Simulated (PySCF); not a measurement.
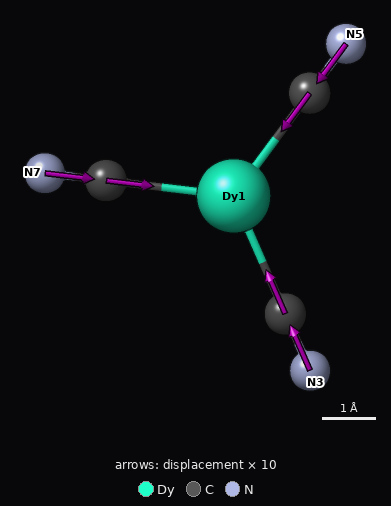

A relaxation of DyC3N3. The starting structure is drawn; purple arrows show the displacements, magnified 10 times. The two geometries are superimposed by the best rigid fit.

Style: ball-and-stick. Shown face on.

These are results of RKS PBE0, Dy lcecp-1-SVP with ECP55, C def2-SVP, N def2-SVP; non-relativistic Hamiltonian with scalar-relativistic core potentials; density fitting in PySCF, not measurements. Settings: symmetry kept (D3h).

What did the optimiser do to the structure, and how much energy did it gain?

The largest moves after the best rigid fit, 0.097 Å, are those of N atoms. Largest moves by element: N 0.097 Å, C 0.094 Å. Dy stays in place. Some distances before and after: C–Dy 2.439 → 2.345 Å. The energy falls by 14.0 kJ/mol in 5 geometry steps. The largest force component goes from 0.5 to 0.003 eV/Å. Cost: 24 s on 2 threads of Arm Neoverse V2 (shared host), peak memory 0.95 GiB.
